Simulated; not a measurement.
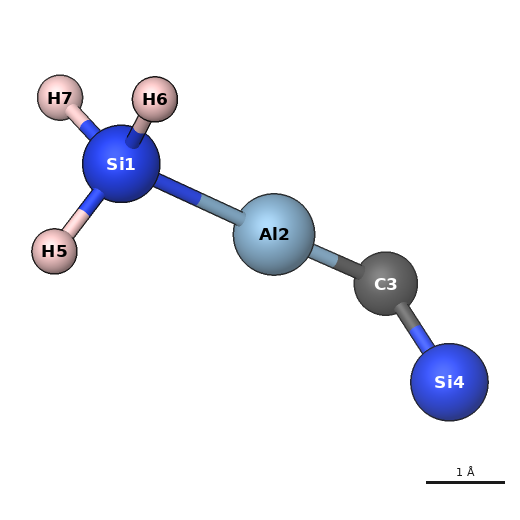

The atoms are numbered. Computed geometry: PBE-D4/def2-SVP optimisation. No frequency run is at hand to confirm it as a minimum.

Question: What is the geometry at C3?

Answer: C3 has 2 neighbours (Al2 at 1.80, Si4 at 1.71 Å); the arrangement is bent.

Question: Describe the coordination of atom 2.

Answer: Al2 has 2 neighbours (Si1 at 2.45, C3 at 1.80 Å); the arrangement is linear.

Question: How are the neighbours of atom 1 arranged?

Answer: Si1 has 4 neighbours (Al2 at 2.45, H5 at 1.51, H6 at 1.51, H7 at 1.50 Å); the arrangement is tetrahedral.

Timing: the calculation behind this (7 atoms in its input) took 16 s (wall time) on 2 threads of Arm Neoverse V1. The host was shared, so the time is rough. The program was a development build.
